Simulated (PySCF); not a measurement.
# C₅H₉F₃N+: a tour of settings

Which settings matter for C₅H₉F₃N+ (`FC(F)(F)[C@@H]1CCC[NH2+]1`), and how do bad ones show?

Computed with PySCF 2.14.0, with density-fitted response routines of our own, on a single molecule, in the gas phase or a continuum. Atoms are numbered from 0 throughout.

### Step 1. Starting geometry

18 atoms, charge 1, multiplicity 1; geometry from: GFN2-xTB.

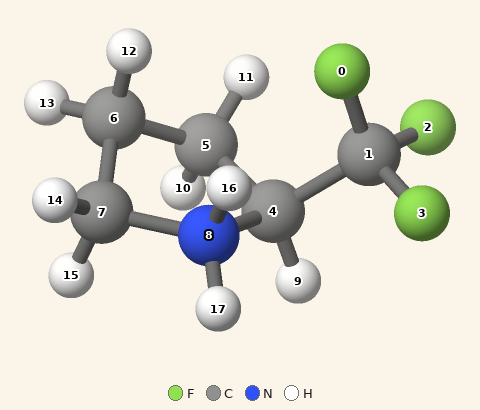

As it starts; fluorine green, carbon grey, nitrogen blue, hydrogen white, atoms numbered.

### Step 2. NMR shieldings: PBE0/ANO-RCC-VDZP

The job: settings as JSON, then the geometry in Å.

```
{"job": {"kind": "nmr", "xc": "PBE0", "basis": "ANO-RCC-VDZP", "pop": false}, "charge": 1, "multiplicity": 1}
F      1.588343     1.008323     1.315083
C      1.963709     0.313138     0.232292
F      2.667926     1.096370    -0.556981
F      2.740297    -0.685650     0.668027
C      0.720293    -0.258316    -0.477806
C     -0.251302     0.846768    -0.933312
C     -1.436891     0.737227     0.028791
C     -1.490233    -0.753396     0.318437
N     -0.047968    -1.092314     0.505035
H      1.072914    -0.873421    -1.310857
H     -0.568928     0.665599    -1.959076
H      0.213995     1.830501    -0.897337
H     -1.252447     1.302935     0.942262
H     -2.357369     1.102226    -0.417869
H     -2.066895    -1.012058     1.204592
H     -1.873651    -1.305656    -0.540728
H      0.226651    -0.820331     1.460341
H      0.142797    -2.095628     0.407449
```

With the program's defaults for keys left out, this is: GIAO PBE0/ANO-RCC-VDZP NMR shielding, non-relativistic, gas phase.

Run with:

```
$ OMP_NUM_THREADS=1 python probes_run.py task.json out
```

The driver reads the jobs from task.json and runs them one after another.

What it wrote:

```text
coarse grid: 15336 points
cycle   1  E = -549.4279817002  dE =  1.769e+00  |g| = 9.198e-01  |ddm| = 5.698e+00
cycle   2  E = -549.2646597771  dE =  1.633e-01  |g| = 1.384e+00  |ddm| = 1.723e+00
cycle   3  E = -549.5915451174  dE = -3.269e-01  |g| = 6.434e-02  |ddm| = 9.391e-01
cycle   4  E = -549.5921403806  dE = -5.953e-04  |g| = 3.826e-02  |ddm| = 9.858e-02
cycle   5  E = -549.5924485701  dE = -3.082e-04  |g| = 7.754e-03  |ddm| = 3.578e-02
cycle   6  E = -549.5924603790  dE = -1.181e-05  |g| = 1.816e-03  |ddm| = 6.718e-03
cycle   7  E = -549.5924609532  dE = -5.742e-07  |g| = 6.057e-04  |ddm| = 1.729e-03
final grid: 150192 points
cycle   8  E = -549.5925095485  dE = -6.303e-05  |g| = 7.884e-03  |ddm| = 4.619e-02
cycle   9  E = -549.5925028959  dE =  6.653e-06  |g| = 9.805e-03  |ddm| = 1.497e-02
cycle  10  E = -549.5925245811  dE = -2.169e-05  |g| = 8.373e-04  |ddm| = 8.435e-03
cycle  11  E = -549.5925246932  dE = -1.120e-07  |g| = 3.234e-04  |ddm| = 8.097e-04
cycle  12  E = -549.5925247113  dE = -1.816e-08  |g| = 6.589e-05  |ddm| = 2.553e-04
cycle  13  E = -549.5925247121  dE = -8.135e-10  |g| = 2.114e-05  |ddm| = 6.757e-05
converged SCF energy = -549.5925247121

GIAO shielding tensors (ppm)
atom      isotropic    diamagn.    paramagn.     s11        s22        s33       span
  0 F      283.149     471.949    -188.800    214.745    279.667    355.035    140.290
  1 C       56.315     244.079    -187.765     49.215     59.015     60.715     11.500
  2 F      273.642     465.420    -191.778    203.288    278.596    339.041    135.753
  3 F      265.243     466.669    -201.426    186.880    262.119    346.732    159.852
  4 C      122.469     245.842    -123.372     83.684    131.502    152.222     68.538
  5 C      163.366     241.552     -78.185    136.307    173.083    180.709     44.402
  6 C      163.152     242.218     -79.066    140.155    173.577    175.725     35.571
  7 C      136.250     240.875    -104.625     94.426    144.437    169.888     75.462
  8 N      192.280     304.105    -111.826    153.376    209.926    213.537     60.161
  9 H       27.401      30.828      -3.427     24.636     25.156     32.410      7.774
 10 H       29.242      29.961      -0.719     23.844     27.072     36.811     12.967
 11 H       29.000      29.964      -0.963     23.840     28.250     34.911     11.071
 12 H       29.501      30.456      -0.955     25.313     27.250     35.941     10.627
 13 H       29.068      28.074       0.995     24.121     25.893     37.190     13.069
 14 H       27.691      27.886      -0.195     22.590     25.572     34.911     12.321
 15 H       28.311      29.129      -0.819     23.199     26.169     35.564     12.364
 16 H       26.485      30.677      -4.192     19.086     25.272     35.099     16.013
 17 H       26.080      29.473      -3.393     17.975     22.882     37.384     19.408
```

Run time: 81 s. Hardware: 1 thread of Arm Neoverse N1, shared host; peak memory 0.84 GiB.

The references, computed at this level on geometries of the same kind, shield at (ppm): 1H TMS 31.76, 13C TMS 190.4, 19F CFCl3 179.1, 15N NH3 274.2. Their shielding less the atom's gives the shift. The references are single molecules in the gas phase, so shifts against H2O, NH3, PH3, H3PO4 or CFCl3 are not on the usual liquid scales and can be off by tens of ppm. Atoms listed in one row are averaged.

```
     atoms                         environment  σ (ppm)  δ (ppm)
        C1                          CF3 carbon     56.3    134.1
        C4                  sp3 CH bonded to N    122.5     67.9
        C7                 sp3 CH2 bonded to N    136.3     54.1
        C6                   sp3 CH2 in a ring    163.2     27.2
        C5                   sp3 CH2 in a ring    163.4     27.0
       H17    hydrogen on an ammonium nitrogen    26.08     5.68
       H16    hydrogen on an ammonium nitrogen    26.49     5.28
        H9   hydrogen on an sp3 CH bonded to N    27.40     4.36
       H14  hydrogen on an sp3 CH2 bonded to N    27.69     4.07
       H15  hydrogen on an sp3 CH2 bonded to N    28.31     3.45
       H11    hydrogen on an sp3 CH2 in a ring    29.00     2.76
       H13    hydrogen on an sp3 CH2 in a ring    29.07     2.70
       H10    hydrogen on an sp3 CH2 in a ring    29.24     2.52
       H12    hydrogen on an sp3 CH2 in a ring    29.50     2.26
F0, F2, F3             fluorine of a CF3 group    274.0    -94.9
        N8                   ammonium nitrogen    192.3     81.9
```

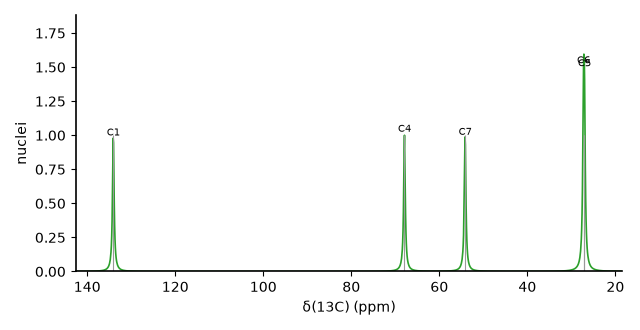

13C lines at the computed shifts, without couplings. Lines are broadened to a width of 0.43 ppm (Lorentzian).

Ring of atoms C4, C5, C6, C7, N8: NICS(0) -7.8, NICS(1) -4.0, NICS(1)zz -5.2 ppm (means of both faces). The ring holds saturated atoms, so no π current runs round it: these values come from its σ bonds, any local π bonds and neighbouring rings, and say nothing of aromaticity.

### Step 3. Spin-spin couplings: CAM-B3LYP/pcSseg-0

Same as in step 2 but for these lines:

```diff
@@ -1,2 +1,2 @@
-{"job": {"kind": "nmr", "xc": "PBE0", "basis": "ANO-RCC-VDZP", "pop": false}, "charge": 1, "multiplicity": 1}
+{"job": {"kind": "j", "xc": "CAM-B3LYP", "basis": "pcSseg-0", "scf": {"aux": "def2-qzvpp-jkfit"}, "grid": 3}, "charge": 1, "multiplicity": 1}
 F      1.588343     1.008323     1.315083
```

Level: CAM-B3LYP/pcSseg-0 indirect spin-spin coupling, non-relativistic, gas phase.

What it wrote:

```text
final grid: 215552 points
cycle   1  E = -548.3247088381  dE =  2.011e+00  |g| = 9.499e-01  |ddm| = 4.042e+00
cycle   2  E = -548.2818434510  dE =  4.287e-02  |g| = 1.231e+00  |ddm| = 2.607e+00
cycle   3  E = -548.5323268012  dE = -2.505e-01  |g| = 5.285e-02  |ddm| = 1.148e+00
cycle   4  E = -548.5328456105  dE = -5.188e-04  |g| = 2.753e-02  |ddm| = 9.799e-02
cycle   5  E = -548.5329798257  dE = -1.342e-04  |g| = 6.947e-03  |ddm| = 3.145e-02
cycle   6  E = -548.5329890367  dE = -9.211e-06  |g| = 1.797e-03  |ddm| = 7.517e-03
cycle   7  E = -548.5329896626  dE = -6.259e-07  |g| = 4.174e-04  |ddm| = 2.188e-03
cycle   8  E = -548.5329896992  dE = -3.666e-08  |g| = 1.168e-04  |ddm| = 5.494e-04
cycle   9  E = -548.5329897023  dE = -3.103e-09  |g| = 3.615e-05  |ddm| = 2.324e-04
cycle  10  E = -548.5329897025  dE = -2.142e-10  |g| = 1.156e-05  |ddm| = 3.758e-05
converged SCF energy = -548.5329897025

Indirect spin-spin couplings (Hz)
  i      j    bonds     total        FC       PSO       DSO        SD
  0 F    1 C    1   -465.776  -442.989   -34.272     1.735     9.750
  0 F    2 F    2    264.473   208.512    -6.078     0.139    61.901
  0 F    3 F    2    246.933   208.454   -26.620     0.261    64.838
  0 F    4 C    2     62.180    61.355    -1.504     0.254     2.076
  0 F    5 C    3      1.971     2.501    -0.650     0.173    -0.054
  0 F    6 C    4      3.565     3.503    -0.088     0.152    -0.002
  0 F    7 C    4     -0.589    -0.421    -0.102    -0.043    -0.024
  0 F    8 N    3     -1.129    -1.570     0.477    -0.087     0.051
  0 F    9 H    3     12.217    13.551     0.435    -1.792     0.023
  0 F   11 H    4      2.325     1.395    -0.038     1.200    -0.232
  0 F   12 H    5      3.030     2.557    -1.203     1.584     0.092
  0 F   13 H    5      0.404     0.911     0.266    -0.759    -0.014
  0 F   15 H    5      1.011     1.665     0.484    -1.092    -0.046
  0 F   16 H    4     -0.710    -2.331    -0.610     2.674    -0.443
  1 C    2 F    1   -514.974  -478.343   -45.059     1.705     6.722
  1 C    3 F    1   -477.767  -452.864   -36.044     1.699     9.443
  1 C    9 H    2     -8.423    -8.858    -0.068     0.503         -
  1 C   10 H    3      7.085     7.077     0.099    -0.090         -
  1 C   11 H    3      7.416     7.039    -0.160     0.537         -
  1 C   12 H    4     -0.166    -0.249    -0.063     0.146         -
  1 C   13 H    4     -0.569    -0.483     0.134    -0.219         -
  1 C   14 H    4      0.358     0.431     0.103    -0.175         -
  1 C   15 H    4     -0.330    -0.285     0.137    -0.182         -
  1 C   16 H    3      6.402     5.963    -0.238     0.677         -
  1 C   17 H    3      0.950     0.940    -0.004     0.014         -
  2 F    3 F    2    263.977   202.116    -0.947     0.036    62.772
  2 F    4 C    2     73.586    75.838    -3.357     0.229     0.876
  2 F    5 C    3      1.608     1.989    -0.516     0.154    -0.019
  2 F    6 C    4      0.585     0.407     0.331    -0.156     0.004
  2 F    7 C    4      0.770     0.912     0.079    -0.266     0.044
  2 F    8 N    3     -2.085    -1.354    -0.527     0.111    -0.315
  2 F    9 H    3     -0.762    -1.035     0.380     0.411    -0.518
  2 F   10 H    4     -0.235     0.129     0.040    -0.273    -0.130
  2 F   11 H    4      2.761     2.004    -0.495     1.576    -0.325
  2 F   13 H    5     -0.391    -0.101     0.636    -0.909    -0.017
  2 F   14 H    5      1.818     2.407     0.604    -1.188    -0.005
  2 F   15 H    5     -0.385    -0.033     0.561    -0.975     0.061
  2 F   16 H    4     -1.558    -0.252    -0.015    -1.267    -0.024
  2 F   17 H    4     -0.679    -0.040     0.756    -1.362    -0.034
  3 F    4 C    2     56.035    56.463    -2.676     0.236     2.011
  3 F    5 C    3      5.335     4.467     0.440    -0.268     0.696
  3 F    6 C    4      0.671     0.901     0.029    -0.235    -0.024
  3 F    8 N    3      1.047     0.752     0.364    -0.080     0.012
  3 F    9 H    3      2.003     1.341     0.632     0.549    -0.519
  3 F   10 H    4      1.636     1.925     0.855    -1.212     0.067
  3 F   11 H    4     -1.609    -0.525     0.206    -1.244    -0.046
  3 F   12 H    5     -0.251    -0.005     0.589    -0.768    -0.066
  3 F   13 H    5      1.613     2.149     0.695    -1.242     0.011
  3 F   14 H    5     -0.404    -0.077     0.503    -0.790    -0.040
  3 F   15 H    5     -0.157     0.273     0.500    -0.881    -0.049
  3 F   16 H    4      2.018     0.723     0.255     1.345    -0.305
  3 F   17 H    4      0.264     0.408    -0.656     0.620    -0.109
  4 C    9 H    1    169.119   167.291     0.390     1.439         -
  4 C   10 H    2     -4.843    -4.809    -0.184     0.150         -
  4 C   11 H    2     -2.544    -2.699    -0.016     0.171         -
  4 C   12 H    3      0.376     0.419    -0.084     0.041         -
  4 C   13 H    3      7.777     7.938     0.158    -0.319         -
  4 C   14 H    3      7.170     7.382     0.166    -0.378         -
  4 C   15 H    3      0.339     0.274    -0.011     0.076         -
  4 C   16 H    2     -4.856    -5.110     0.135     0.119         -
  4 C   17 H    2     -3.152    -3.179     0.069    -0.042         -
  5 C    9 H    2     -5.330    -5.417     0.024     0.063         -
  5 C   10 H    1    149.451   147.296     1.081     1.074         -
  5 C   11 H    1    151.807   149.666     0.995     1.146         -
  5 C   12 H    2     -5.931    -5.949     0.003     0.015         -
  5 C   13 H    2     -5.121    -5.206     0.139    -0.054         -
  5 C   14 H    3      7.539     7.773     0.182    -0.417         -
  5 C   15 H    3      1.369     1.369    -0.072     0.072         -
  5 C   16 H    3     -0.151    -0.072     0.084    -0.164         -
  5 C   17 H    3      2.912     3.159     0.188    -0.436         -
  6 C    9 H    3      2.175     2.326     0.153    -0.303         -
  6 C   10 H    2     -6.344    -6.371     0.063    -0.036         -
  6 C   11 H    2     -5.884    -6.023     0.140    -0.001         -
  6 C   12 H    1    143.284   141.021     1.192     1.071         -
  6 C   13 H    1    155.132   153.067     1.089     0.975         -
  6 C   14 H    2     -4.373    -4.321     0.061    -0.114         -
  6 C   15 H    2     -6.337    -6.270    -0.008    -0.059         -
  6 C   16 H    3      0.111     0.111    -0.066     0.065         -
  6 C   17 H    3      5.348     5.681     0.203    -0.536         -
  7 C    9 H    3      0.175     0.253     0.084    -0.161         -
  7 C   10 H    3      0.344     0.460    -0.089    -0.028         -
  7 C   11 H    3      8.102     8.302     0.181    -0.380         -
  7 C   12 H    2     -6.843    -6.683    -0.133    -0.026         -
  7 C   13 H    2     -1.667    -1.710     0.123    -0.080         -
  7 C   14 H    1    165.738   164.290     0.467     0.980         -
  7 C   15 H    1    158.428   156.910     0.489     1.029         -
  7 C   16 H    2     -4.954    -4.998     0.088    -0.045         -
  7 C   17 H    2     -3.434    -3.425     0.214    -0.223         -
  8 N    9 H    2      0.080     0.186    -0.070    -0.036         -
  8 N   10 H    3     -0.205    -0.224    -0.056     0.075         -
  8 N   11 H    3     -2.803    -2.856    -0.064     0.118         -
  8 N   12 H    3     -0.510    -0.508     0.033    -0.035         -
  8 N   13 H    3     -7.036    -7.124    -0.078     0.165         -
  8 N   14 H    2     -0.618    -0.529    -0.106     0.017         -
  8 N   15 H    2      0.782     0.844    -0.058    -0.005         -
  8 N   16 H    1    -72.607   -70.341    -1.712    -0.554         -
  8 N   17 H    1    -80.094   -77.842    -1.762    -0.490         -
  9 H   10 H    3      8.435     7.882    -0.503     1.057         -
  9 H   11 H    3      1.148     1.805     0.539    -1.196         -
  9 H   12 H    4     -1.358    -0.367     0.829    -1.821         -
  9 H   13 H    4     -0.886    -0.146     0.676    -1.415         -
  9 H   14 H    4     -1.405    -0.418     0.777    -1.765         -
  9 H   16 H    3      3.626     5.000     0.965    -2.338         -
  9 H   17 H    3      5.193     4.666    -0.422     0.948         -
 10 H   11 H    2    -13.504   -12.792     0.797    -1.509         -
 10 H   12 H    3      6.875     8.293     0.939    -2.357         -
 10 H   13 H    3      5.458     5.336    -0.208     0.330         -
 10 H   14 H    4     -1.346    -0.358     0.730    -1.718         -
 10 H   15 H    4      0.280    -0.176    -0.465     0.921         -
 10 H   16 H    4     -1.447    -0.272     0.888    -2.063         -
 10 H   17 H    4     -0.856    -0.094     0.505    -1.267         -
 11 H   12 H    3      6.035     5.690    -0.315     0.660         -
 11 H   13 H    3      0.098     0.612     0.329    -0.843         -
 11 H   14 H    4     -0.383     0.536     0.802    -1.721         -
 11 H   15 H    4     -1.117    -0.199     0.747    -1.665         -
 11 H   16 H    4     -0.688    -0.137     0.384    -0.935         -
 11 H   17 H    4     -1.457    -0.220     0.941    -2.178         -
 12 H   13 H    2    -13.512   -12.550     0.884    -1.846         -
 12 H   14 H    3      4.390     4.379    -0.107     0.118         -
 12 H   15 H    3      7.333     8.904     0.979    -2.550         -
 12 H   16 H    4      0.687    -0.155    -0.713     1.555         -
 12 H   17 H    4     -1.573    -0.314     0.818    -2.078         -
 13 H   14 H    3     -0.038     0.525     0.327    -0.890         -
 13 H   15 H    3      3.626     3.665    -0.068     0.028         -
 13 H   16 H    4     -1.327    -0.344     0.719    -1.702         -
 13 H   17 H    4     -0.266     0.893     0.893    -2.051         -
 14 H   15 H    2    -12.318   -11.211     0.911    -2.018         -
 14 H   16 H    3      3.852     3.571    -0.336     0.617         -
 14 H   17 H    3     -0.421     0.302     0.294    -1.017         -
 15 H   16 H    3      5.974     7.759     1.100    -2.885         -
 15 H   17 H    3      3.625     3.646    -0.201     0.180         -
 16 H   17 H    2    -12.325   -10.868     1.140    -2.598         -
```

It took 51 s on 1 thread of Arm Neoverse N1, shared host; peak memory 0.73 GiB.

The basis is not made for couplings: without tight functions at the nuclei these values are rough.

Beyond four bonds or across contacts, the largest of 1 Hz or more: F0–H12 3.0 Hz, F2–H14 1.8 Hz, F3–H13 1.6 Hz, F0–H15 1.0 Hz.

Couplings of 1 Hz or more over one to four bonds, nine at most for each number, with means over like pairs (isotopes 13C, 19F, 1H, 15N):

```
   pair  bonds  J (Hz)  Fermi contact (Hz)  dihedral (°)
  F0–C1      1  -486.2              -458.1             –
  C4–H9      1   169.1               167.3             –
 C7–H14      1   165.7               164.3             –
 C7–H15      1   158.4               156.9             –
 C6–H13      1   155.1               153.1             –
 C5–H11      1   151.8               149.7             –
 C5–H10      1   149.5               147.3             –
 C6–H12      1   143.3               141.0             –
 N8–H17      1   -80.1               -77.8             –
  F0–F2      2   258.5               206.4             –
  F0–C4      2    63.9                64.6             –
H12–H13      2   -13.5               -12.6             –
H10–H11      2   -13.5               -12.8             –
H16–H17      2   -12.3               -10.9             –
H14–H15      2   -12.3               -11.2             –
  C1–H9      2    -8.4                -8.9             –
 C7–H12      2    -6.8                -6.7             –
 C6–H10      2    -6.3                -6.4             –
 H9–H10      3     8.4                 7.9            12
 C7–H11      3     8.1                 8.3          -154
 C4–H13      3     7.8                 7.9          -153
 C5–H14      3     7.5                 7.8           163
 C1–H11      3     7.4                 7.0            14
H12–H15      3     7.3                 8.9           168
 C4–H14      3     7.2                 7.4          -159
 C1–H10      3     7.1                 7.1           134
 N8–H13      3    -7.0                -7.1           163
  F0–C6      4     1.6                 1.6             –
H12–H17      4    -1.6                -0.3             –
H11–H17      4    -1.5                -0.2             –
H10–H16      4    -1.4                -0.3             –
 H9–H14      4    -1.4                -0.4             –
 H9–H12      4    -1.4                -0.4             –
H10–H14      4    -1.3                -0.4             –
H13–H16      4    -1.3                -0.3             –
 F0–H11      4     1.2                 1.0             –
```

Means hide unlike values in this fixed geometry: F0–H11 from -1.6 to 2.8 Hz. They hold only if the pairs exchange fast.

The spin-dipole term was solved for some atoms only; pairs without it lack that part.

The response was solved for the nuclei of F, H alone, so couplings that need other nuclei can be missing.

Quadrupole couplings from the field gradients of the same density:

```
atom  isotope  eQq/h (MHz)     η
  N8      14N        0.565  0.41
```

Shifts (PBE0/ANO-RCC-VDZP, unscaled) and these couplings together give the proton spectrum at 600 MHz below.

1H NMR δ 5.68 (br s, 1H), 5.28 (br s, 1H), 4.36 (dqq, J = 8.4, 4.5, 1.3 Hz, 1H), 4.07 (ddt, J = 12.3, 4.4, 1.4 Hz, 1H), 3.45 (m, 1H), 2.76 (m, 1H), 2.70 (ddd, J = 13.5, 5.5, 3.6 Hz, 1H), 2.52 (m, 1H), 2.26 (m, 1H).

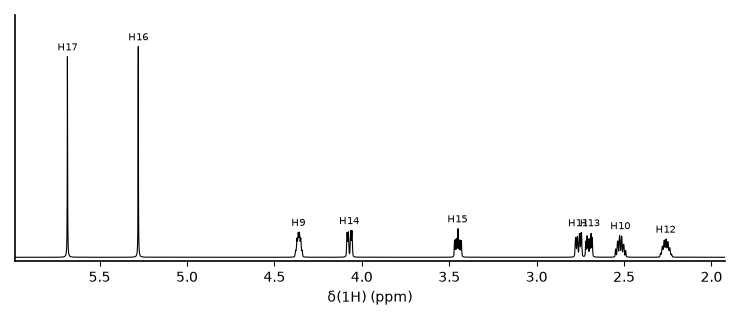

Simulated proton spectrum at 600 MHz, by exact diagonalisation of each spin system; lines 1.2 Hz wide, exchangeable protons uncoupled.

(Continued in part 2 of 3.)
